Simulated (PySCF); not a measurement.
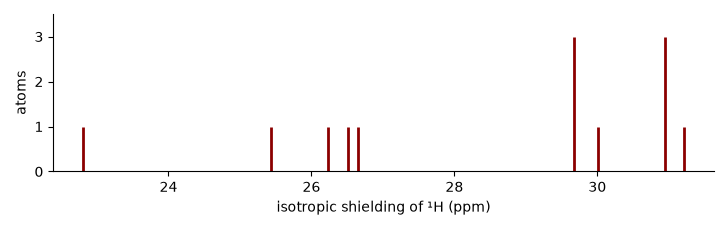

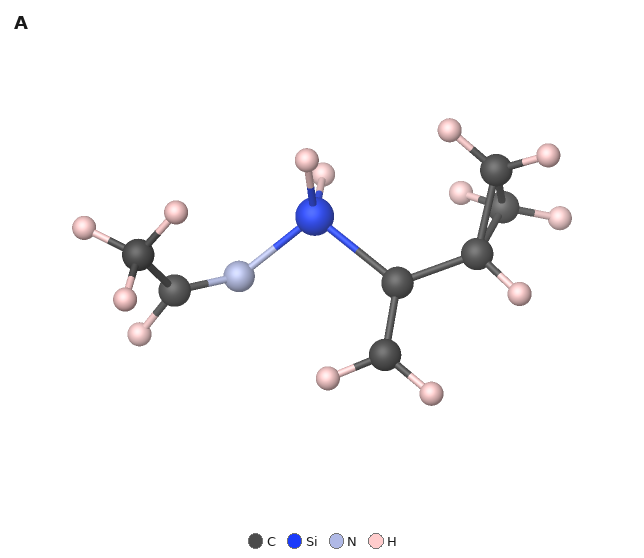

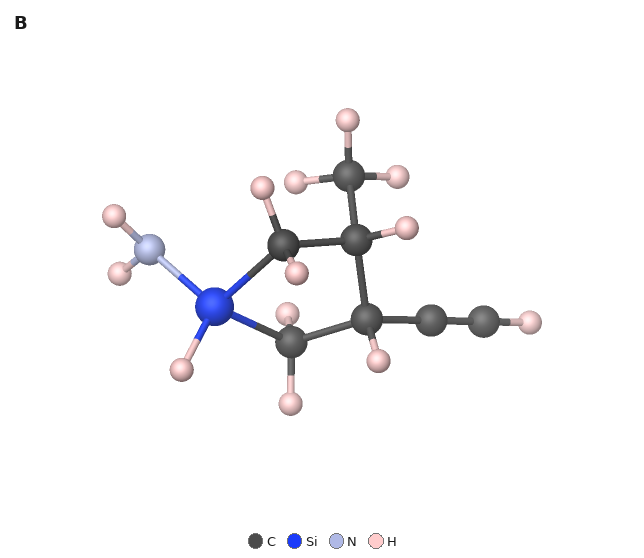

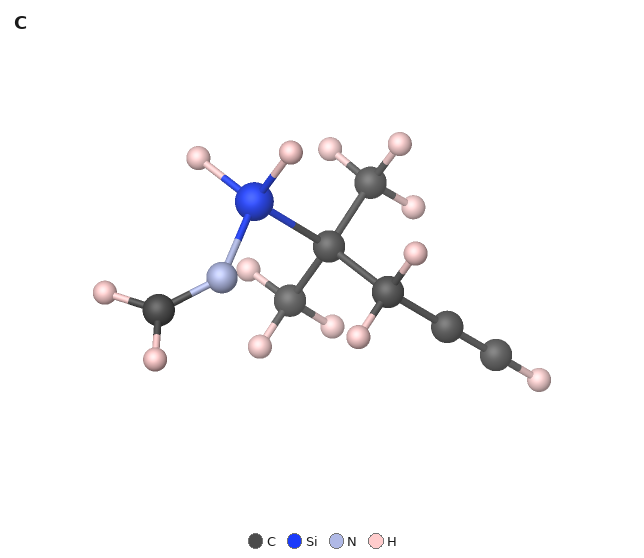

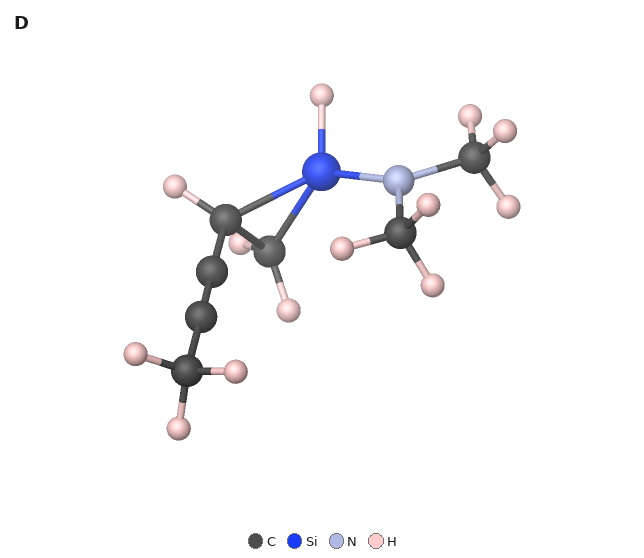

The sticks are computed shieldings of one of the molecules, for one fixed geometry (GFN2-xTB) with near-equal lines merged to their mean. Low shielding means a high chemical shift. Method: GIAO PBE0/pcSseg-1 NMR shielding, non-relativistic, gas phase (PySCF 2.14.0).

Which molecule gives this pattern?

Answer. A, `C=C([SiH2]/N=C\C)C1CC1`. Its 13 H atoms give lines at 22.81, 25.43, 26.24, 26.51, 26.65, 29.67 (3 atoms), 30.02, 30.94 (3 atoms), 31.21 ppm.

The geometry is semi-empirical. Around Si such bond lengths and angles can be off by a tenth of an ångström or more and by several degrees, and values that hang on the shape move with them.

Cost: 4 timed runs behind this (PBE0/pcSseg-1 NMR shielding; inputs of 22 atoms) took 2.1 to 2.5 min of wall time each, on one thread of Intel Xeon at 2.5 GHz. The hosts were shared with other jobs, which can slow a run.
